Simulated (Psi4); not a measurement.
**Run report: Cl2, geometry relaxation (part 1 of 3)**

System: Cl2, SMILES ClCl.
Method: BLYP/def2-TZVP, RKS (Psi4 1.11).

The geometry comes from this level: GFN2-xTB.

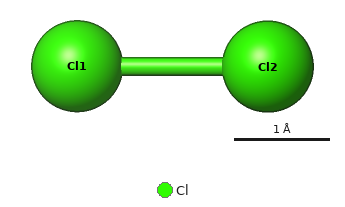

The input geometry (ball-and-stick view, seen on its broad side; atoms are numbered from 1 in the order of the input).

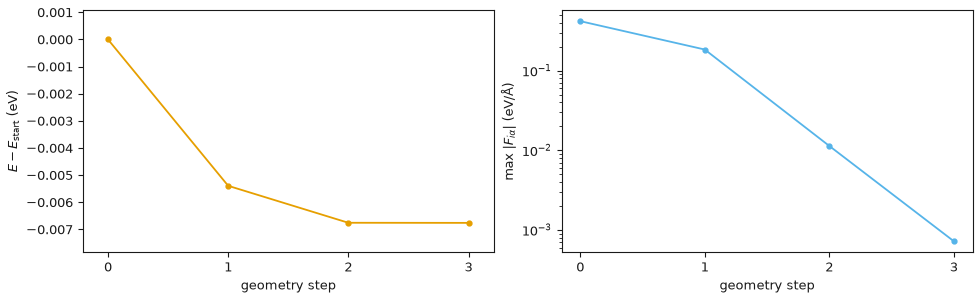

Progress of the relaxation, step by step (steps are counted from 0). After 3 geometry steps the energy has fallen by 0.007 eV. Largest force component: 0.42 eV/Å at the start, 0.00072 eV/Å at the end. The largest moves after the best rigid fit, 0.014 Å, are those of Cl1 and Cl2. Among the contacts that change: Cl1–Cl2 2.016 → 2.044 Å. (Atoms are counted from 1 in the order of the input.)

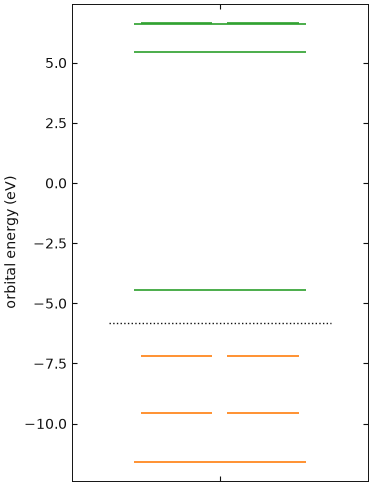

Orbital energies near the frontier; the dotted line parts filled from empty levels, and levels within 0.02 eV of each other stand side by side. Highest filled −7.18 eV, lowest empty −4.45 eV, 2.73 eV apart.

The input and output of the run follow.

**Input (cl2.inp)**
```
memory 1.6 GB

molecule {
  0 1
  Cl
  Cl 1 2.015612
  units angstrom
}

set basis def2-TZVP
set reference rks
set geom_maxiter 60

e, wfn = optimize('blyp', return_wfn=True)
```

Command:
```bash
psi4 -n 1 cl2.inp cl2.out
```

**The program's output**
```
Psi4 1.11 release

gradient() will perform analytic gradient computation.

   => Loading Basis Set <=

    Name: DEF2-TZVP
    Role: ORBITAL
    Keyword: BASIS

         ---------------------------------------------------------
                                   SCF
                              RKS Reference
                        1 Threads,   1525 MiB Core
         ---------------------------------------------------------

  ==> Geometry <==

    Molecular point group: d2h
    Full point group: D_inf_h

    Geometry (in Angstrom), charge = 0, multiplicity = 1:

       Center              X                  Y                   Z               Mass
    ------------   -----------------  -----------------  -----------------  -----------------
         CL           0.000000000000     0.000000000000    -1.007806000000    34.968852682000
         CL           0.000000000000     0.000000000000     1.007806000000    34.968852682000

  Running in d2h symmetry.

  Rotational constants: A = ************  B =      0.23732  C =      0.23732 [cm^-1]
  Rotational constants: A = ************  B =   7114.62380  C =   7114.62380 [MHz]
  Nuclear repulsion =   75.873835779718505

  Charge       = 0
  Multiplicity = 1
  Electrons    = 34
  Nalpha       = 17
  Nbeta        = 17

  ==> Algorithm <==

  SCF Algorithm Type is DF.
  DIIS enabled.
  MOM disabled.
  Fractional occupation disabled.
  Guess Type is SAD.
  Energy threshold   = 1.00e-08
  Density threshold  = 1.00e-08
  Integral threshold = 1.00e-12

  ==> Primary Basis <==

  Basis Set: DEF2-TZVP
    Blend: DEF2-TZVP
    Number of shells: 26
    Number of basis functions: 74
    Number of Cartesian functions: 84
    Spherical Harmonics?: true
    Max angular momentum: 3

  ==> DFT Potential <==

   => LibXC <=

    Version 7.1.2

   => Composite Functional: BLYP <=

    BLYP GGA Exchange-Correlation Functional

    Deriv               =              1
    GGA                 =           TRUE
    Meta                =          FALSE

    Exchange Hybrid     =          FALSE
    MP2 Hybrid          =          FALSE

   => Exchange Functionals <=

    1.0000     XC_GGA_X_B88

   => Correlation Functionals <=

    1.0000     XC_GGA_C_LYP

   => LibXC Density Thresholds  <==

    XC_GGA_C_LYP:  1.00E-14
    XC_GGA_X_B88:  1.00E-15

   => Molecular Quadrature <=

    Radial Scheme          =       TREUTLER
    Pruning Scheme         =           NONE
    Nuclear Scheme         =       TREUTLER

    Blocking Scheme        =         OCTREE
    BS radius alpha        =              1
    Pruning alpha          =              1
    Radial Points          =             75
    Spherical Points       =            302
    Total Points           =          40682
    Total Blocks           =            370
    Max Points             =            256
    Max Functions          =             73
    Weights Tolerance      =       1.00E-15

   => Loading Basis Set <=

    Name: (DEF2-TZVP AUX)
    Role: JKFIT
    Keyword: DF_BASIS_SCF

  ==> Integral Setup <==

  DFHelper Memory: AOs need 0.012 GiB; user supplied 1.045 GiB.
  SCF_SUBTYPE=INCORE selected. In-core MEM_DF algorithm will be used.
  Using in-core AOs.

  ==> MemDFJK: Density-Fitted J/K Matrices <==

    J tasked:                   Yes
    K tasked:                    No
    wK tasked:                   No
    Memory [MiB]:              1070
    Algorithm:                 Core
    Schwarz Cutoff:           1E-12
    Mask sparsity (%):       1.8627
    Fitting Condition:        1E-10

   => Auxiliary Basis Set <=

  Basis Set: (DEF2-TZVP AUX)
    Blend: DEF2-UNIVERSAL-JKFIT
    Number of shells: 76
    Number of basis functions: 256
    Number of Cartesian functions: 310
    Spherical Harmonics?: true
    Max angular momentum: 4

  Cached 100.0% of DFT collocation blocks in 0.072 [GiB].

  Minimum eigenvalue in the overlap matrix is 1.2119282797E-02.
  Reciprocal condition number of the overlap matrix is 3.8437914481E-03.
    Using symmetric orthogonalization.

  ==> Pre-Iterations <==

  SCF Guess: Superposition of Atomic Densities via on-the-fly atomic UHF (no occupation information).

   -------------------------
    Irrep   Nso     Nmo
   -------------------------
     Ag        16      16
     B1g        3       3
     B2g        9       9
     B3g        9       9
     Au         3       3
     B1u       16      16
     B2u        9       9
     B3u        9       9
   -------------------------
    Total      74      74
   -------------------------

  ==> Iterations <==

                           Total Energy        Delta E     RMS |[F,P]|

   @DF-RKS iter SAD:  -920.31830084970875   -9.20318e+02   0.00000e+00
   @DF-RKS iter   1:  -920.36389422241598   -4.55934e-02   1.32398e-02 DIIS/ADIIS
   @DF-RKS iter   2:  -920.37142861918039   -7.53440e-03   9.78178e-03 DIIS/ADIIS
   @DF-RKS iter   3:  -920.39218538596288   -2.07568e-02   1.50810e-03 DIIS/ADIIS
   @DF-RKS iter   4:  -920.39310255728230   -9.17171e-04   3.71341e-04 DIIS/ADIIS
   @DF-RKS iter   5:  -920.39315960706108   -5.70498e-05   1.69599e-05 DIIS
   @DF-RKS iter   6:  -920.39315971860788   -1.11547e-07   1.07218e-06 DIIS
   @DF-RKS iter   7:  -920.39315971905171   -4.43833e-10   8.33567e-08 DIIS
   @DF-RKS iter   8:  -920.39315971905489   -3.18323e-12   5.08243e-09 DIIS
  Energy and wave function converged.

  ==> Post-Iterations <==

   Electrons on quadrature grid:
      Ntotal   =   34.0000005351 ; deviation = 5.351e-07

    Orbital Energies [Eh]
    ---------------------

    Doubly Occupied:

       1B1u -100.771236     1Ag  -100.771224     2B1u   -9.216647
       2Ag    -9.216621     3Ag    -7.052163     3B1u   -7.052071
       1B3u   -7.035724     1B2u   -7.035724     1B3g   -7.035722
       1B2g   -7.035722     4Ag    -0.845256     4B1u   -0.695530
       5Ag    -0.427613     2B3u   -0.354385     2B2u   -0.354385
       2B2g   -0.261638     2B3g   -0.261638

    Virtual:

       5B1u   -0.155248     6Ag     0.196707     3B3u    0.242220
       3B2u    0.242220     6B1u    0.242421     4B2u    0.291813
       4B3u    0.291813     7Ag     0.319480     1B1g    0.319481
       3B3g    0.329024     3B2g    0.329024     8Ag     0.387587
       7B1u    0.406990     1Au     0.406991     8B1u    0.526603
       9Ag     0.563961     4B2g    0.572623     4B3g    0.572623
       9B1u    1.002226    10Ag     1.562107     2B1g    1.562109
       5B2u    1.617291     5B3u    1.617291    11Ag     1.646941
      10B1u    1.651968     2Au     1.651970    11B1u    1.717328
       5B2g    1.721931     5B3g    1.721931     6B2u    1.734304
       6B3u    1.734304    12Ag     1.857967     3B1g    1.857969
       7B3u    1.968761     7B2u    1.968761     6B2g    2.005692
       6B3g    2.005692    13Ag     2.075844     8B2u    2.076194
       8B3u    2.076194    12B1u    2.097331     7B3g    2.109292
       7B2g    2.109292     3Au     2.130879    13B1u    2.130879
      14Ag     2.200420     8B2g    2.626904     8B3g    2.626904
      14B1u    3.637683     9B2u   10.401147     9B3u   10.401147
       9B3g   10.480296     9B2g   10.480296    15Ag    10.534613
      15B1u   10.936029    16Ag    23.587940    16B1u   24.268676

    Final Occupation by Irrep:
             Ag   B1g   B2g   B3g    Au   B1u   B2u   B3u
    DOCC [     5,    0,    2,    2,    0,    4,    2,    2 ]
    NA   [     5,    0,    2,    2,    0,    4,    2,    2 ]
    NB   [     5,    0,    2,    2,    0,    4,    2,    2 ]

  @DF-RKS Final Energy:  -920.39315971905489

   => Energetics <=

    Nuclear Repulsion Energy =             75.8738357797185046
    One-Electron Energy =               -1421.5132672209399516
    Two-Electron Energy =                 481.7154017661055150
    DFT Exchange-Correlation Energy =     -56.4691300439390602
    Empirical Dispersion Energy =           0.0000000000000000
    VV10 Nonlocal Energy =                  0.0000000000000000
    Total Energy =                       -920.3931597190548928

Computation Completed

Properties will be evaluated at   0.000000,   0.000000,   0.000000 [a0]

Properties computed using the SCF density matrix

 Multipole Moments:

 ------------------------------------------------------------------------------------
     Multipole            Electronic (a.u.)      Nuclear  (a.u.)        Total (a.u.)
 ------------------------------------------------------------------------------------

 L = 1.  Multiply by 2.5417464519 to convert [e a0] to [Debye]
 Dipole X            :          0.0000000            0.0000000            0.0000000
 Dipole Y            :          0.0000000            0.0000000            0.0000000
 Dipole Z            :          0.0000000            0.0000000            0.0000000
 Magnitude           :                                                    0.0000000

 ------------------------------------------------------------------------------------

	total time  =          2 seconds =       0.03 minutes

         ------------------------------------------------------------
                                   SCF GRAD
         ------------------------------------------------------------

  ==> Geometry <==

    Molecular point group: d2h
    Full point group: D_inf_h

    Geometry (in Angstrom), charge = 0, multiplicity = 1:

       Center              X                  Y                   Z               Mass
    ------------   -----------------  -----------------  -----------------  -----------------
         CL           0.000000000000     0.000000000000    -1.007806000000    34.968852682000
         CL           0.000000000000     0.000000000000     1.007806000000    34.968852682000

  Nuclear repulsion =   75.873835779718505

  ==> Basis Set <==

  Basis Set: DEF2-TZVP
    Blend: DEF2-TZVP
    Number of shells: 26
    Number of basis functions: 74
    Number of Cartesian functions: 84
    Spherical Harmonics?: true
    Max angular momentum: 3

  ==> DFJKGrad: Density-Fitted SCF Gradients <==

    Gradient:                    1
    J tasked:                  Yes
    K tasked:                   No
    wK tasked:                  No
    Integrals threads:           1
    Memory [MiB]:             1144
    Schwarz Cutoff:          1E-12
    Fitting Condition:       1E-10

   => Auxiliary Basis Set <=

  Basis Set: (DEF2-TZVP AUX)
    Blend: DEF2-UNIVERSAL-JKFIT
    Number of shells: 76
    Number of basis functions: 256
    Number of Cartesian functions: 310
    Spherical Harmonics?: true
    Max angular momentum: 4

   => Molecular Quadrature <=

    Radial Scheme          =       TREUTLER
    Pruning Scheme         =           NONE
    Nuclear Scheme         =       TREUTLER

    Blocking Scheme        =         OCTREE
    BS radius alpha        =              1
    Pruning alpha          =              1
    Radial Points          =             75
    Spherical Points       =            302
    Total Points           =          40682
    Total Blocks           =            370
    Max Points             =            256
    Max Functions          =             73
    Weights Tolerance      =       1.00E-15

  -Total Gradient:
     Atom            X                  Y                   Z
    ------   -----------------  -----------------  -----------------
       1       -0.000000000000     0.000000000000     0.009552290756
       2       -0.000000000000     0.000000000000    -0.009552290756

	total time  =          0 seconds =       0.00 minutes

    			-----------------------------------------

    			 OPTKING 3.0: for geometry optimizations

    			        with contributions from

    			-----------------------------------------

	                            ===> Fragment 1 <==

	 Z (Atomic Numbers)          Masses                          Geom
	      17.000000            34.968853          0.00000000  0.00000000 -1.90447733
	      17.000000            34.968853          0.00000000  0.00000000  1.90447733

	 - Coordinate -           - BOHR/RAD -       - ANG/DEG -
	 R(1,2)           =         3.808955           2.015612

	        --- Internal Coordinate Step in ANG or DEG, aJ/ANG or AJ/DEG ---
	-------------------------------------------------------------------------------
	           Coordinate      Previous         Force          Change          New
	           ----------      --------        ------          ------        ------
	               R(1,2)       2.01561        0.07870        0.01537       2.03098
	-------------------------------------------------------------------------------

	                                 ==> Convergence Check <==

	Measures of convergence in internal coordinates in au.
```

Timing: the Psi4 run behind this (2 atoms in its input) took 6.9 s on one thread of Intel Xeon Platinum 8488C (Sapphire Rapids). The host was shared with other jobs.
